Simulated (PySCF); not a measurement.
System: C₃H₆Cl₂ (charge +1, doublet).

Input

```
{"job": {"kind": "sp", "xc": "wB97X", "basis": "ma-def2-TZVP", "d3": "d3bj", "grid": 2}, "charge": 1, "multiplicity": 2}
C     -1.272156    -0.316498    -0.177157
C     -0.105652     0.620188    -0.111309
Cl    -0.226795     1.828565     1.124655
C      1.328028    -0.180199     0.242780
Cl     1.619260    -1.345938    -0.983141
H     -1.126671    -1.032207    -1.000670
H     -2.187383     0.266875    -0.368437
H     -1.425100    -0.878478     0.757785
H      0.143618     1.132786    -1.055754
H      2.120104     0.579193     0.246720
H      1.168775    -0.671731     1.212611
```

Command:

```sh
OMP_NUM_THREADS=1 python redox_run.py task.json out
```

Geometry: PBE0-D3(BJ)/ma-def2-SVP.

The calculation used DFT single point, gas phase, functional wB97X in PySCF.

### What can the converged electron density, electron localisation function and spin density tell about the bonding?

C–C (1.50 Å): ρ at the midpoint is about 1.8 e/Å³; the ELF peaks at about 0.95 between the atoms: a covalent bond.
C–H (1.10 Å): ρ at the midpoint is about 2.1 e/Å³; the ELF climbs to about 1 towards the hydrogen, as it does in any bond to H: an ordinary covalent bond to hydrogen.
C–C (1.68 Å): the density is about 1.1 e/Å³ at the midpoint; the ELF peaks at about 0.90 between the atoms; localised, covalent bonding.
The unpaired spin (1 electron) lies mostly on Cl3 (about 0.3), Cl5 (about 0.3), C4 (about 0.2) and C2 (about 0.2), in electrons by Hirshfeld's partition.

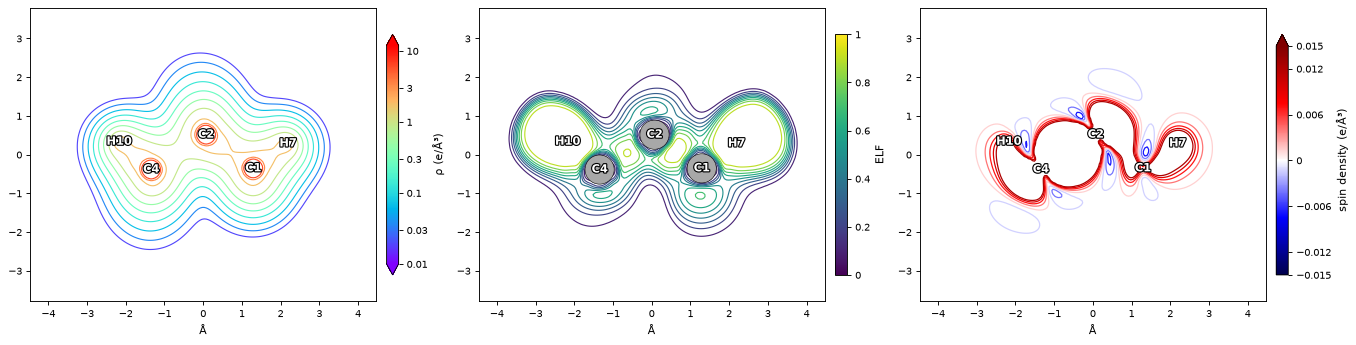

Computed electron density, electron localisation function and spin density on the plane of atoms C2, C4 and H10, in this order. Grey discs cover the atomic cores in the ELF map. 

The PySCF run behind this (11 atoms in its input) took 33 s (wall time) on one thread of Arm Neoverse V1, with a peak memory of 0.8 GiB. The host was shared, so the time is rough.
